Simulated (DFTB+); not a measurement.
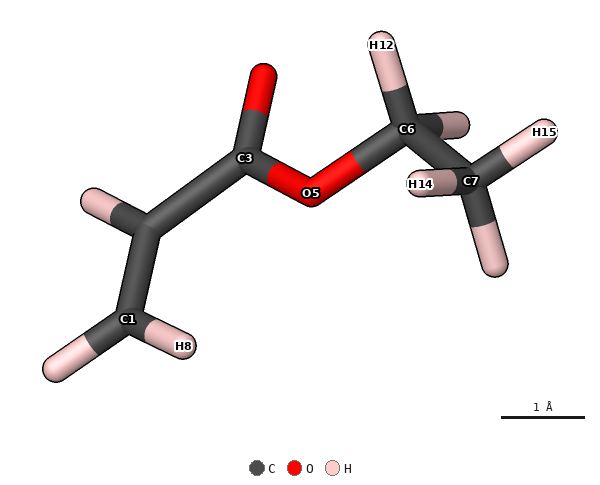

*The input geometry (stick view, seen at a tilt; atoms are numbered from 1 in the order of the input).*

Bond lengths as drawn: C–C 1.32 to 1.52 Å, C–H 1.08 to 1.10 Å and C–O 1.21 to 1.43 Å.

## C5H8O2: energy and gradient calculation

System: C5H8O2, SMILES C=CC(=O)OCC.
Method: DFTB2, R-SCC (DFTB+ 25.1).

The geometry comes from this level: GFN2-xTB.

The input (dftb_in.hsd)
```
# DFTB2 energy and gradient
Geometry = xyzFormat {
  <<< "geo.xyz"
}

Hamiltonian = DFTB {
  SCC = Yes
  SlaterKosterFiles = Type2FileNames {
    Prefix = "slakos/"
    Separator = ""
    Suffix = ".spl"
    LowerCaseTypeName = Yes
  }
  MaxAngularMomentum = {
    C = "p"
    O = "p"
    H = "s"
  }
  MaxSCCIterations = 100
  Mixer = Simple {
    MixingParameter = 0.4
  }
}

Analysis = {
  PrintForces = Yes
}

Options = {
  WriteResultsTag = Yes
}

ParserOptions = {
  ParserVersion = 14
}
```

File geo.xyz
```
15

C     -0.877490     2.476480    -0.529630
C     -1.006280     1.499880    -1.415190
C     -0.549760     0.110530    -1.188520
O     -0.677220    -0.776090    -1.998550
O      0.020370    -0.064930     0.009010
C      0.485230    -1.383580     0.296000
C      1.100980    -1.384710     1.682350
H     -0.419800     2.303530     0.429790
H     -1.224760     3.475480    -0.734530
H     -1.462870     1.652240    -2.382580
H     -0.360550    -2.078150     0.233690
H      1.216860    -1.674380    -0.466700
H      0.361400    -1.087490     2.421000
H      1.933310    -0.687280     1.723150
H      1.460580    -2.381530     1.920720
```

Launched with:
```bash
dftb+ > dftb.out
```

What the program printed
```
|  DFTB+ development version (commit: a23bfb2)

Reading input file 'dftb_in.hsd'
Parser version: 14

--------------------------------------------------------------------------------
Reading SK-files:
./slakos/cc.spl
./slakos/co.spl
./slakos/ch.spl
./slakos/oo.spl
./slakos/oh.spl
./slakos/hh.spl
Done.

Processed input in HSD format written to 'dftb_pin.hsd'

Starting initialization...
--------------------------------------------------------------------------------
OpenMP threads:              1
Chosen random seed:          12960702
Current stacksize:           unlimited
Mode:                        Static calculation
Self consistent charges:     Yes
SCC-tolerance:                 0.100000E-04
Max. scc iterations:                    100
Shell resolved Hubbard:      No
Spin polarisation:           No
Nr. of up electrons:            20.000000
Nr. of down electrons:          20.000000
Periodic boundaries:         No
Electronic solver:           Relatively robust
Mixer:                       Simple mixer
Mixing parameter:                  0.400000
Max. SCC-cycles:                        100
Electronic temperature:              0.100000E-07 H      0.272114E-06 eV
Initial charges:             Set automatically (system chrg:   0.000E+00)
Included shells:             C:  s, p
                             O:  s, p
                             H:  s
Extra options:
                             Mulliken analysis
                             Force calculation
Force type                   original

--------------------------------------------------------------------------------

***  Geometry step: 0

 iSCC Total electronic   Diff electronic      SCC error
    1   -0.18666884E+02    0.00000000E+00    0.87132372E+00
    2   -0.18697407E+02   -0.18666884E+02    0.30498064E+00
    3   -0.18700214E+02   -0.30523036E-01    0.10980574E+00
    4   -0.18700594E+02   -0.28074400E-02    0.42021306E-01
    5   -0.18700655E+02   -0.37987079E-03    0.16348077E-01
    6   -0.18700665E+02   -0.60665529E-04    0.76543302E-02
    7   -0.18700667E+02   -0.10540328E-04    0.37860136E-02
    8   -0.18700668E+02   -0.19420570E-05    0.18816940E-02
    9   -0.18700668E+02   -0.37387125E-06    0.93967518E-03
   10   -0.18700668E+02   -0.74687719E-07    0.47140935E-03
   11   -0.18700668E+02   -0.15448094E-07    0.23753033E-03
   12   -0.18700668E+02   -0.33077434E-08    0.12018210E-03
   13   -0.18700668E+02   -0.73340800E-09    0.61045999E-04
   14   -0.18700668E+02   -0.16835955E-09    0.31122140E-04
   15   -0.18700668E+02   -0.39964476E-10    0.15921271E-04
   16   -0.18700668E+02   -0.97877262E-11    0.81712268E-05

Total Energy:                      -18.2168151681 H         -495.7048 eV
Extrapolated to 0K:                -18.2168151681 H         -495.7048 eV
Total Mermin free energy:          -18.2168151681 H         -495.7048 eV
Force related energy:              -18.2168151681 H         -495.7048 eV

--------------------------------------------------------------------------------
--------------------------------------------------------------------------------
SCC                                    +       0.01 ( 85.6%)       0.02 ( 91.3%)
--------------------------------------------------------------------------------
Missing                                +       0.00 ( 14.4%)       0.00 (  8.7%)
Total                                  =       0.01 (100.0%)       0.02 (100.0%)
--------------------------------------------------------------------------------
```

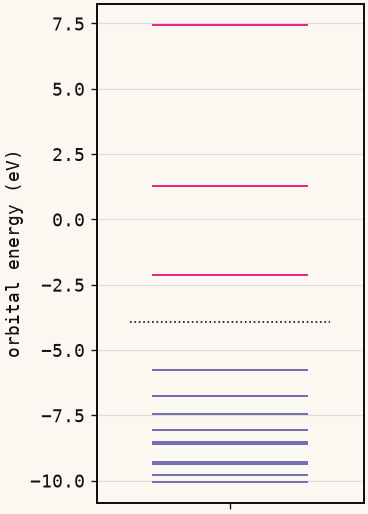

*Orbital energies near the frontier; the dotted line parts filled from empty levels, and levels within 0.02 eV of each other stand side by side.*

Highest filled −5.75 eV, lowest empty −2.13 eV, 3.62 eV apart.

Key numbers

```tsv
quantity	value
outcome	converged
Mermin free energy	−18.216815 hartree
basis functions	36
largest force	1.989 eV/Å
HOMO	−5.75 eV
LUMO	−2.13 eV
dipole moment	2.17 D
hardware	1 thread of AMD EPYC (Zen 5), 32 GiB of memory available, shared host
peak memory	0.074 GiB
```

Remarks

Settings noted for this run: mixer_damping.

The DFTB+ run behind this (15 atoms in its input) took 0.06 s (wall time) on one thread of AMD EPYC 9R45 (Zen 5). The machine was shared, so the time is rough.
